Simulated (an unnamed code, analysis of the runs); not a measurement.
# A homologous series of junctions, from (GeH2)2 chain with methyl sulfide ends, between Au (111) faces with adatoms, part 4 of 4

Aim: the decay constant of the conductance with molecular length.

unnamed code; DFT PBE, plane waves, PAW; relaxation of a junction, electrodes held but for their tips (the session's first sound run).

So far, conductance (G₀): step 3 (the open system, 90 atoms, molecule oligogermane 2, methyl sulfide ends, units 2) 0.0540; step 6 (transmission, 93 atoms, molecule oligogermane 3, methyl sulfide ends, units 3) 0.0279; step 9 (the open system, 96 atoms, molecule oligogermane 4, methyl sulfide ends, units 4) 0.00373.

## (10) Landauer integrals, 96 atoms

This step: Landauer integrals over the computed T(E), interpolated linearly between its energies (analysis of the runs above).

T(E) held rigid; rough near sharp steps of T(E). Conductance at 300 K against shift of the leads' level:

```
shift of the leads' level (eV)  conductance at 300 K (G₀)
                        -0.350                    0.00168
                        -0.300                    0.00178
                        -0.250                    0.00194
                        -0.200                    0.00217
                        -0.150                    0.00245
                        -0.100                    0.00278
                        -0.050                    0.00321
                         0.000                    0.00374
                         0.050                    0.00444
                         0.100                    0.00543
                         0.150                    0.00701
                         0.200                    0.00943
                         0.250                     0.0109
                         0.300                    0.00967
                         0.350                    0.00911
```

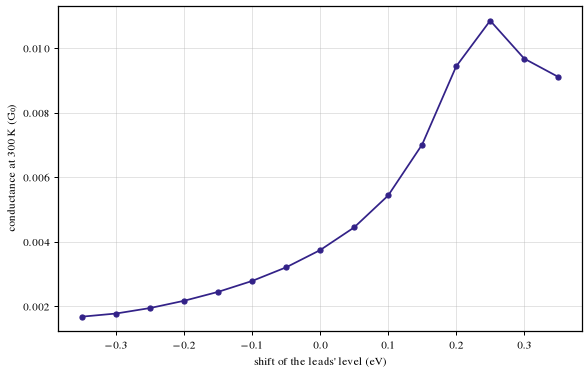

Conductance at 300 K against shift of the leads' level.

The thermopower is -24.3 μV/K. The Lorenz ratio is 1.05, where the Wiedemann-Franz law gives 1. These values rest on a semilocal level alignment and on the mesh across the current. Moving the level by up to 0.1 eV either way gives -34 to -20 μV/K.

## (11) Relaxing the junction, 99 atoms, molecule oligogermane 5, methyl sulfide ends, units 5

This step: DFT PBE, plane waves, PAW; relaxation of a junction, electrodes held but for their tips (unnamed code).

System of this step: (GeH2)5 chain with methyl sulfide ends, between Au (111) faces with adatoms. The cell holds 99 atoms: 74 Au, 2 S, 2 C, 5 Ge and 16 H. Its edges and angles: a = 8.825 Å, b = 8.825 Å, c = 36.556 Å, α = 90.0°, β = 90.0°, γ = 60.0°. Electrodes: Au (111) 3x3 face with an adatom; the apex atoms were set 15.276 Å apart; the free molecule is C[S][GeH2][GeH2][GeH2][GeH2][GeH2][S]C. Regions: lower lead, 37 atoms (37 Au); bridge, 25 atoms (2 S, 2 C, 5 Ge and 16 H); upper lead, 37 atoms (37 Au). The structure is stacked along c, and the current runs across the ab planes.

The bridge and the electrodes' tips relax, while 72 atoms stay at the lead's spacing, so that the ends still repeat as a lead.

The input, input.yaml:

```yaml
crystal:
  lattice:
    - [8.8246926292, 0.0, 0.0]
    - [4.4123463146, 7.6424079975, 0.0]
    - [0.0, 0.0, 36.5562346782]
  atoms:
    - { symbol: Au, position: [0.722222222, 0.722222222, 0.0] }
    - { symbol: Au, position: [0.722222222, 0.055555556, 0.0] }
    - { symbol: Au, position: [0.722222222, 0.388888889, 0.0] }
    - { symbol: Au, position: [0.055555556, 0.722222222, 0.0] }
    - { symbol: Au, position: [0.055555556, 0.055555556, 0.0] }
    - { symbol: Au, position: [0.055555556, 0.388888889, 0.0] }
    - { symbol: Au, position: [0.388888889, 0.722222222, 0.0] }
    - { symbol: Au, position: [0.388888889, 0.055555556, 0.0] }
    - { symbol: Au, position: [0.388888889, 0.388888889, 0.0] }
    - { symbol: Au, position: [0.833333333, 0.833333333, 0.065700889] }
    - { symbol: Au, position: [0.833333333, 0.166666667, 0.065700889] }
    - { symbol: Au, position: [0.833333333, 0.5, 0.065700889] }
    - { symbol: Au, position: [0.166666667, 0.833333333, 0.065700889] }
    - { symbol: Au, position: [0.166666667, 0.166666667, 0.065700889] }
    - { symbol: Au, position: [0.166666667, 0.5, 0.065700889] }
    - { symbol: Au, position: [0.5, 0.833333333, 0.065700889] }
    - { symbol: Au, position: [0.5, 0.166666667, 0.065700889] }
    - { symbol: Au, position: [0.5, 0.5, 0.065700889] }
    - { symbol: Au, position: [0.944444444, 0.944444444, 0.131401778] }
    - { symbol: Au, position: [0.944444444, 0.277777778, 0.131401778] }
    - { symbol: Au, position: [0.944444444, 0.611111111, 0.131401778] }
    - { symbol: Au, position: [0.277777778, 0.944444444, 0.131401778] }
    - { symbol: Au, position: [0.277777778, 0.277777778, 0.131401778] }
    - { symbol: Au, position: [0.277777778, 0.611111111, 0.131401778] }
    - { symbol: Au, position: [0.611111111, 0.944444444, 0.131401778] }
    - { symbol: Au, position: [0.611111111, 0.277777778, 0.131401778] }
    - { symbol: Au, position: [0.611111111, 0.611111111, 0.131401778] }
    - { symbol: Au, position: [0.055555556, 0.055555556, 0.197102667] }
    - { symbol: Au, position: [0.055555556, 0.388888889, 0.197102667] }
    - { symbol: Au, position: [0.055555556, 0.722222222, 0.197102667] }
[... 63 atom lines left out ...]
    - { symbol: Au, position: [0.944444444, 0.611111111, 0.934299111] }
    - { symbol: Au, position: [0.944444444, 0.944444444, 0.934299111] }
    - { symbol: Au, position: [0.944444444, 0.277777778, 0.934299111] }
    - { symbol: Au, position: [0.277777778, 0.611111111, 0.934299111] }
    - { symbol: Au, position: [0.277777778, 0.944444444, 0.934299111] }
    - { symbol: Au, position: [0.277777778, 0.277777778, 0.934299111] }
kpoints:
  mp_grid: { grid: [2, 2, 1] }
scf:
  occupations: { method: fermi_dirac, width: 0.1 }
hamiltonian:
  xc: pbe
relax:
  constraints:
    - { sites: [0, 1, 2, 3, 4, 5, 6, 7, 8, 9, 10, 11, 12, 13, 14, 15, 16, 17, 18, 19, 20, 21, 22, 23, 24, 25, 26, 27, 28, 29, 30, 31, 32, 33, 34, 35, 63, 64, 65, 66, 67, 68, 69, 70, 71, 72, 73, 74, 75, 76, 77, 78, 79, 80, 81, 82, 83, 84, 85, 86, 87, 88, 89, 90, 91, 92, 93, 94, 95, 96, 97, 98] }
  f_tol: 0.05
  max_steps: 35
```

On the command line:

```sh
$ dft run input.yaml --threads 16 --pin off --max-ram 61440MiB --backend cuda --events-out ev --progress --plain --runs-dir out --max-vram 78GiB
```

Numbers of over 12 decimals in the logs are rounded to 6 here.

Output:

```text
[...]
Crystal: 99 atoms, lattice volume = 2465.422 Å³
Basis set: ecut = 420 eV, 48177 PW (Γ), exchange–correlation on 120×120×500 points (8 copies of the dense FFT grid, shifted against one another)
Bands: 908, of which v1, the nominal top of the filled ones, is band 756 counted from 1 (755 counted from 0)
Symmetry: 1 space group operations
[...]
k-points: 4
[...]
- { symbol: Au, position: [0.277778, 0.944444, 0.737196444] }
    - { symbol: Au, position: [0.611111, 0.277777778, 0.737196444] }
    - { symbol: Au, position: [0.611111111, 0.611111111, 0.737196444] }
    - { symbol: Au, position: [0.611111, 0.944444, 0.737196444] }
    - { symbol: Au, position: [0.944444, 0.277777778, 0.737196444] }
[...]
- { symbol: Au, position: [0.944444, 0.277777778, 0.934299] }
    - { symbol: Au, position: [0.277778, 0.611111111, 0.934299] }
    - { symbol: Au, position: [0.277778, 0.944444, 0.934299] }
    - { symbol: Au, position: [0.277778, 0.277777778, 0.934299] }
[key lines of the parts left out:]
SCF converged after 3 iterations
```

Elapsed: 62 s, on 1 × NVIDIA GB200 with 16 threads of Arm Neoverse V2, shared host; peak memory 2 GiB; 3.1 min of CPU time.

Step by step (22 of 27):

```
step  energy less that of the first step (eV)  largest force component (eV/Å)
   1                                   0.0000                          0.8162
   2                                  -0.1633                          0.5583
   3                                  -0.2329                          0.1898
   5                                  -0.2596                          0.0419
   6                                  -0.2640                          0.0545
   7                                  -0.2703                          0.1255
   8                                  -0.2773                          0.1373
  10                                  -0.2944                          0.1879
  11                                  -0.3083                          0.1268
  12                                  -0.3182                          0.1227
  13                                  -0.3310                          0.1042
  15                                  -0.3458                          0.0904
  16                                  -0.3500                          0.0722
  17                                  -0.3358                          0.2067
  18                                  -0.3528                          0.0639
  20                                  -0.3558                          0.0333
  21                                  -0.3558                          0.0333
  22                                  -0.3531                          0.1282
  23                                  -0.3574                          0.0436
  25                                  -0.3576                          0.0536
  26                                  -0.3592                          0.0410
  27                                  -0.3592                          0.0409
```

Relaxation steps 17, 22, 24 were tried and not accepted.

The atoms that moved most (Å):

```
atom      dx      dy      dz  length
 H53   1.060  -1.778   0.417   2.112
 H56  -0.743  -1.667  -0.490   1.890
Ge41   0.898  -1.390   0.116   1.659
 H52   1.250  -1.037   0.068   1.625
 H55   0.248  -1.429  -0.453   1.519
 H54   0.012  -1.426   0.490   1.508
Ge43  -0.618  -1.339  -0.136   1.481
 H51   0.889  -1.091  -0.321   1.444
```

The largest force component on a free atom ends at 0.041 eV/Å, under the limit of 0.05. The apex atoms end 15.39 Å apart, and their nearest bridge atoms lie at 2.37 Å (Au–S) and 2.37 Å (Au–S).

## (12) The open system, 99 atoms, molecule oligogermane 5, methyl sulfide ends, units 5

This step: DFT PBE, plane waves, PAW; transmission of a junction between electrodes (unnamed code).

The transmission is computed for this geometry in the same way.

Changes to input.yaml since step 11:

```diff
@@ -44,3 +44,3 @@
 kpoints:
-  mp_grid: { grid: [2, 2, 1] }
+  mp_grid: { grid: [4, 4, 1] }
 scf:
@@ -49,6 +49,7 @@
   xc: pbe
-relax:
-  constraints:
-    - { sites: [0, 1, 2, 3, 4, 5, 6, 7, 8, 9, 10, 11, 12, 13, 14, 15, 16, 17, 18, 19, 20, 21, 22, 23, 24, 25, 26, 27, 28, 29, 30, 31, 32, 33, 34, 35, 63, 64, 65, 66, 67, 68, 69, 70, 71, 72, 73, 74, 75, 76, 77, 78, 79, 80, 81, 82, 83, 84, 85, 86, 87, 88, 89, 90, 91, 92, 93, 94, 95, 96, 97, 98] }
-  f_tol: 0.05
-  max_steps: 35
+output:
+  transmission: { leads: [[90, 0]], e_range: [-0.7, 0.7], de: 0.035, kmesh: [4, 4] }
+  dos: { projected: true, e_range: [-5, 4] }
+  write_potential: true
+  write_density: true
+  volumetric_format: npy
```

Atom lines that are left out differ too.

Output:

```text
[...]
Crystal: 99 atoms, lattice volume = 2465.422 Å³
Basis set: ecut = 420 eV, 48177 PW (Γ)
Bands: 908, of which v1, the nominal top of the filled ones, is band 756 counted from 1 (755 counted from 0)
Symmetry: 1 space group operations
[...]
k-points: 10 of 16 (time reversal used)
[...]
transmission: 110 of 550 steps passed
[...]
SCF converged after 10 iterations
[...]
--- Transmission ---
  basis      : 595 plane waves across, 55 finite elements along
  points     : 10, standing for a mesh of 4 x 4
  on the GPU : 10 of these points
[...]
filled         : 0.3 meV under the level at which it is neutral
    channels       : 7.687500e0 a spin
[...]
junction   : crystal 0 to crystal 0, -0.50 to 33.65 Å
    transmission   : 8.925659e-3 a spin
[...]
resistance     : 9.5783e-1 Ω µm² beyond half of each lead's own
```

Wall time 4.2 min (1 × NVIDIA GB200 with 16 threads); peak memory 20 GiB.

The transmission, one spin by energy, zero at the Fermi level:

```
energy (eV)  transmission, one spin
     -0.700                 0.00265
     -0.595                 0.00332
     -0.490                 0.00548
     -0.385                 0.00419
     -0.315                 0.00433
     -0.210                 0.00533
     -0.105                 0.00674
      0.000                 0.00893
      0.105                  0.0128
      0.210                  0.0271
      0.315                  0.0177
      0.385                  0.0221
      0.490                  0.0392
      0.595                  0.0851
      0.700                   0.232
```

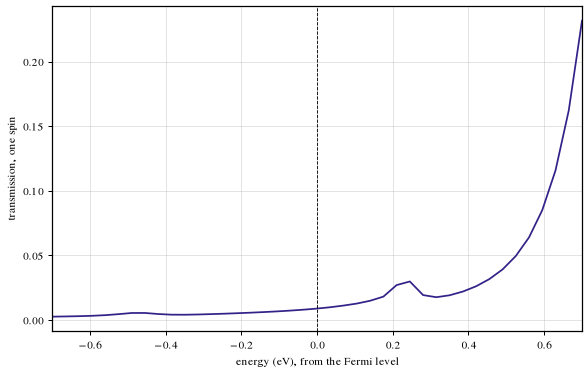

Transmission, one spin against energy.

The conductance is 0.00908 G₀. The conductance is 2.4 times that of the last run that gave one. The lead's Hamiltonian steps by 23.5 meV, which the program lets pass, though it counts in the error estimate. The largest term of the program's error estimate is 41 %, from the k-mesh.

## (13) Comparing the runs

Times are for 1 × NVIDIA GB200 with 16 threads of Arm Neoverse V2, shared host. The series side by side:

```
no.                             molecule  units  transmission at the Fermi level  step of the lead's Hamiltonian (meV)  conductance per area (S/m²)  conductance (G₀)  added resistance times area (Ω um²)     time  memory (GiB)
  1  oligogermane 2, methyl sulfide ends      2                          0.05348                                  24.4                      6.20e12           0.05398                               0.1601  3.6 min            19
  2  oligogermane 3, methyl sulfide ends      3                          0.02758                                  22.7                      3.21e12           0.02792                               0.3106  3.6 min            19
  3  oligogermane 4, methyl sulfide ends      4                         0.003664                                  22.2                      4.29e11          0.003732                                2.332  7.8 min            19
  4  oligogermane 5, methyl sulfide ends      5                         0.008926                                  23.5                      1.04e12          0.009077                               0.9578  4.2 min            20
```

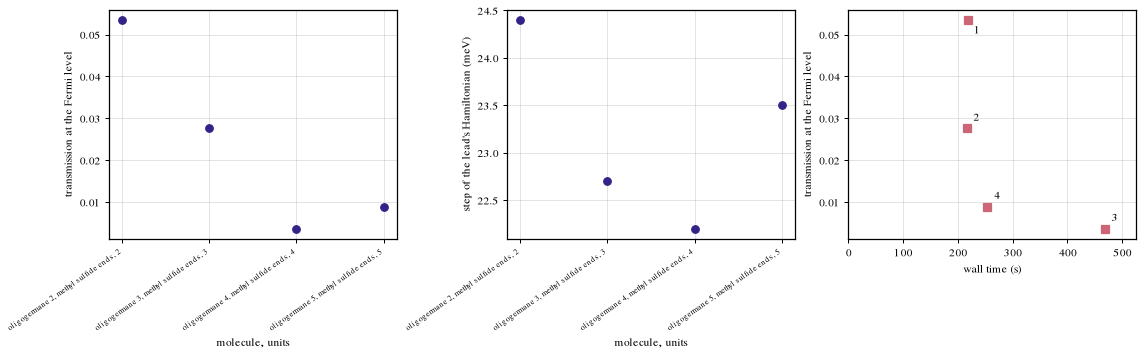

The series as plots; the last panel sets the first result against cost, with the runs numbered as in the table.

The runs together. Transmission against energy, zero at the Fermi level:

```
energy (eV)  oligogermane 2, methyl sulfide ends, 2  oligogermane 3, methyl sulfide ends, 3  oligogermane 4, methyl sulfide ends, 4  oligogermane 5, methyl sulfide ends, 5
     -0.700                                  0.0268                                  0.0110                                  9.4e-4                                 0.00265
     -0.595                                  0.0328                                  0.0138                                 0.00111                                 0.00332
     -0.490                                  0.0480                                  0.0220                                 0.00156                                 0.00548
     -0.385                                  0.0357                                  0.0157                                 0.00162                                 0.00419
     -0.315                                  0.0357                                   0.016                                 0.00170                                 0.00433
     -0.210                                  0.0401                                  0.0188                                 0.00210                                 0.00533
     -0.105                                  0.0458                                  0.0223                                 0.00271                                 0.00674
      0.000                                  0.0535                                  0.0276                                 0.00366                                 0.00893
      0.105                                  0.0662                                  0.0363                                 0.00529                                  0.0128
      0.210                                   0.121                                  0.0706                                  0.0102                                  0.0271
      0.315                                  0.0556                                  0.0368                                 0.00817                                  0.0177
      0.385                                  0.0557                                  0.0408                                 0.00914                                  0.0221
      0.490                                  0.0675                                  0.0578                                  0.0145                                  0.0392
      0.595                                  0.0877                                  0.0907                                  0.0263                                  0.0851
      0.700                                   0.120                                   0.157                                  0.0553                                   0.232
```

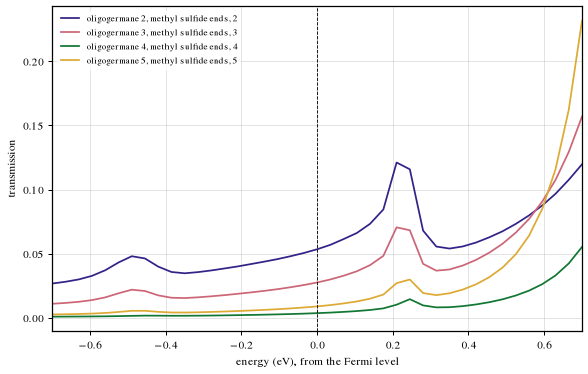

Transmission, plotted against energy.

## (14) Conductance and thermopower from T(E), 99 atoms

This step: Landauer integrals over the computed T(E), interpolated linearly between its energies (analysis of the runs above).

The thermopower is -23.4 μV/K. The Lorenz ratio is 1.05, where the Wiedemann-Franz law gives 1. These values rest on a semilocal level alignment and on the mesh across the current. Moving the level by up to 0.1 eV either way gives -34 to -18 μV/K.

## (15) Outcome

* conductance, (GeH2)2 chain with methyl sulfide ends: 0.0540 G₀
* thermopower, (GeH2)2 chain with methyl sulfide ends: -13.4 μV/K
* conductance, (GeH2)3 chain with methyl sulfide ends: 0.0279 G₀
* thermopower, (GeH2)3 chain with methyl sulfide ends: -17.6 μV/K
* conductance, (GeH2)4 chain with methyl sulfide ends: 0.00373 G₀
* thermopower, (GeH2)4 chain with methyl sulfide ends: -24.3 μV/K
* conductance, (GeH2)5 chain with methyl sulfide ends: 0.00908 G₀
* thermopower, (GeH2)5 chain with methyl sulfide ends: -23.4 μV/K

Semilocal functionals put a molecule's frontier levels too near the Fermi level, so conductances off resonance usually come out too high. The mesh of 4 × 4 points across the current is coarse: where the lead's channel count steps, T(E) can show bumps that belong to the mesh. Transport is coherent and elastic here: the atoms are frozen, so scattering by vibrations plays no part. The (GeH2)4 chain with methyl sulfide ends is not all-trans: 1 backbone bond is gauche, so it is another conformer than a stretched chain, and no decay constant is fitted. Spin-orbit coupling is left out, which matters for the bands of heavy atoms. One term of the program's error estimate for a conductance, of a junction or of the perfect wire, reaches 47 % in this session.

[Logs are printed without paths, hosts, clocks, repeated set-up lines and the standing remarks that a program may print on its own settings, such as how far it seeks lower states.]

[Hosts, paths, dates, database ids (printed as entryN), source tags and the programs' standing remarks are cut or masked in the printed files.]
